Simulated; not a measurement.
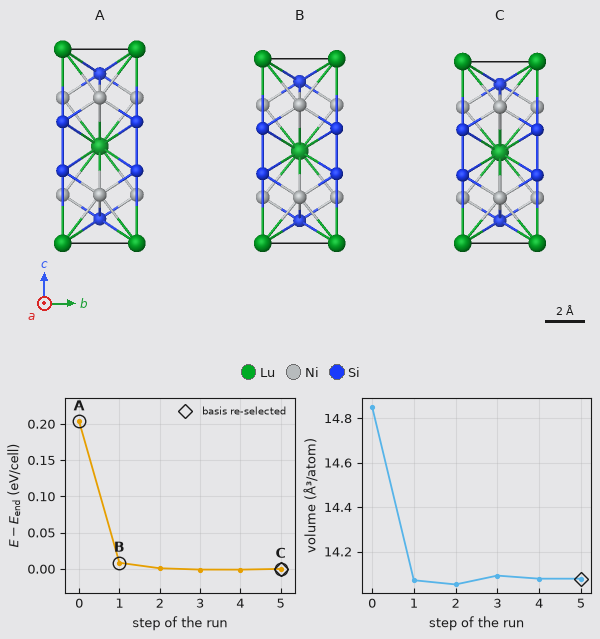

Frames of a relaxation of crystalline LuSi$_{2}$Ni$_{2}$ (built on the ThCr2Si2 type), marked on the history of the run. The picture is a ball-and-stick view of the conventional cell (2 times the calculation's cell), seen along the a axis. Lengths and directions refer to the drawn axes.

The calculation used DFT PBEsol, scalar-relativistic, plane waves, PAW.

Input
```yaml
crystal:
  lattice:
    - [-1.9210258197, 1.9210258197, 5.0308052407]
    - [1.9210258197, -1.9210258197, 5.0308052407]
    - [1.9210258197, 1.9210258197, -5.0308052407]
  atoms:
    - { symbol: Lu, position: [0.0, 0.0, 0.0] }
    - { symbol: Ni, position: [0.75, 0.25, 0.5], spin: 0.8 }
    - { symbol: Ni, position: [0.25, 0.75, 0.5], spin: 0.8 }
    - { symbol: Si, position: [0.374, 0.374, 0.0] }
    - { symbol: Si, position: [0.626, 0.626, 0.0] }
basis:
  ecutwfc: 420
  ecutrho_ratio: 4
kpoints:
  mp_grid: { grid: [10, 10, 10] }
hamiltonian:
  xc: pbesol
scf:
  occupations: { method: gaussian, width: 0.05 }
output:
  forces: true
  stress: true
  eigenvalues: true
  populations: true
magnetization:
  spin_polarized: true
relax:
  f_tol: 0.01
  max_steps: 60
  cell: { stress_tol: 0.04 }
```

Launched with:
```bash
dft run input.yaml --threads 4 --pin off --max-ram 8192MiB --backend cpu --events-out ev --progress --plain --runs-dir out
```

### What happens along the run?

The largest moves relative to the cell, 0.010 Å, are those of Si4 and Si5. Si4 goes along +c. Ni and Lu stay in place. Cell: a = b 3.842 → 3.865 Å (+0.6 %), c 10.062 → 9.422 Å (−6.4 %). Volume −5.2 %. Among the contacts that change: Lu1–Si4 3.763 → 3.534 Å, Si4–Si5 2.536 → 2.354 Å, Lu1–Ni2 3.165 → 3.047 Å, Ni2–Si4 2.291 → 2.264 Å. The space group stays I4/mmm (No. 139). The energy falls by 0.203 eV per cell of the calculation in 4 accepted moves (5 points after the start). The largest force component goes from 0.4 to 0.0017 eV/Å. Pressure: −7.16 GPa at the start and −0.01 GPa at the end. The SCF was repeated once at an unchanged geometry on a basis and grid sized afresh for the cell, which shifted the energy by 1.0 meV per cell of the calculation at most. The program noted that the starting moments weren't kept. From step 0 to 1: Si atoms move most (0.03 Å), volume −5.3 %, energy −0.195 eV per cell of the calculation. From step 1 to 5: Si atoms move most (0.02 Å), energy −8.4 meV per cell of the calculation.

| step | E − E(0), meV/atom | largest force component, eV/Å | pressure, GPa | volume, Å³/atom | note |
| --- | --- | --- | --- | --- | --- |
| 0 | 0.00 | 0.4019 | -7.16 | 14.852 |  |
| 1 | -39.00 | 0.1551 | -0.38 | 14.071 |  |
| 2 | -40.50 | 0.1619 | 0.04 | 14.052 |  |
| 3 | -40.87 | 0.0164 | -0.17 | 14.092 |  |
| 4 | -40.88 | 0.0015 | -0.01 | 14.078 |  |
| 5 | -40.69 | 0.0017 | -0.01 | 14.078 | same geometry, new basis |

The PBEsol cell relaxation behind this (5 atoms in its input) took 1.9 min of wall time on 4 threads of Arm Neoverse V1, with a peak memory of 0.78 GiB. The host was shared, and the program was a development build.
